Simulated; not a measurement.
Single-point calculation of Al4Cu

The run: single-point calculation of Al4Cu (P6₃/mmc, 10 atoms in the cell). Method and program: DFT, PBE, plane waves, PAW.

The structure was made by a generator, so it may or may not be a known phase.

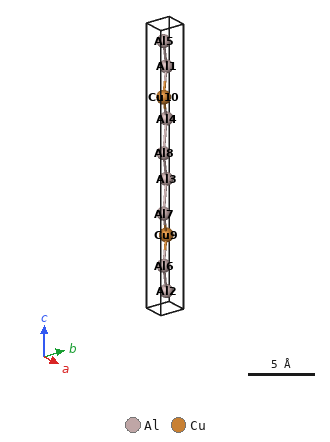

Figure 1. The structure (ball-and-stick view of the cell of the calculation, seen slightly off an axis; atoms are numbered from 1 in the order of the input).

Input file
```yaml
crystal:
  lattice:
    - [2.8361570173, 0.0, 0.0]
    - [-1.4180785086, 2.4561840261, 0.0]
    - [0.0, 0.0, 22.2320769069]
  atoms:
    - { symbol: Al, position: [0.3333333333, 0.6666666667, 0.8415868605] }
    - { symbol: Al, position: [0.3333333333, 0.6666666667, 0.0532107665] }
    - { symbol: Al, position: [0.3333333333, 0.6666666667, 0.4467892335] }
    - { symbol: Al, position: [0.3333333333, 0.6666666667, 0.6584131395] }
    - { symbol: Al, position: [0.6666666667, 0.3333333333, 0.9467892335] }
    - { symbol: Al, position: [0.6666666667, 0.3333333333, 0.1584131395] }
    - { symbol: Al, position: [0.6666666667, 0.3333333333, 0.3415868605] }
    - { symbol: Al, position: [0.6666666667, 0.3333333333, 0.5532107665] }
    - { symbol: Cu, position: [0.3333333333, 0.6666666667, 0.25] }
    - { symbol: Cu, position: [0.6666666667, 0.3333333333, 0.75] }
basis:
  ecutwfc: 420
kpoints:
  mp_grid: { grid: [18, 18, 2] }
hamiltonian:
  xc: pbe
scf:
  occupations: { method: gaussian, width: 0.1 }
  mixing_beta: 60
  max_iter: 50
output:
  forces: true
  eigenvalues: true
  stress: true
```

Run as:
```bash
dft run input.yaml --threads 1 --pin off --max-ram 2560MiB --backend cpu --events-out ev --progress --plain --runs-dir out
```

Output
```
Error: YAML parse error: error: line 25 column 3: unknown field `mixing_beta`, expected one of max_iter, algorithm, n_extra_bands, self_checks, convergence, lower_state_search, omitted_lower_state_checks, lower_solution_reach, mixing, occupations, eigensolver, initial_density, exx
  --> <input>:25:3
   |
23 | scf:
24 |   occupations: { method: gaussian, width: 0.1 }
25 |   mixing_beta: 60
   |   ^ unknown field `mixing_beta`, expected one of max_iter, algorithm, n_extra_bands, self_checks, convergence, lower_state_search, omitted_lower_state_checks, lower_solution_reach, mixing, occupations, eigensolver, initial_density, exx
26 |   max_iter: 50
27 | output:
   |
```

What the run reported

- outcome: refused by the program
- space group (tolerance 0.01 Å): P6₃/mmc (194)
- hardware: 1 thread of Intel Xeon @ 2.70GHz, 189 GiB of memory available, shared host

This input holds a deliberate fault: a keyword of another program (`scf.mixing_beta`). The program refused the input: “YAML parse error: error: line 25 column 3: unknown field `mixing_beta`, expected one of max_iter, algorithm, n_extra_bands, self_checks, convergence, lower_state_search, omitted_lower_state_checks, lower_solution_reach, mixing, occupations, eigensolver, initial_density, exx --> <input>:25:3 | 23 | scf: 24 | …”

Timing: the run behind this (10 atoms in its input) lasted 0.05 s of wall time on one thread of Intel Xeon at 2.7 GHz. The machine was shared, so the time is rough. The program was a development build.
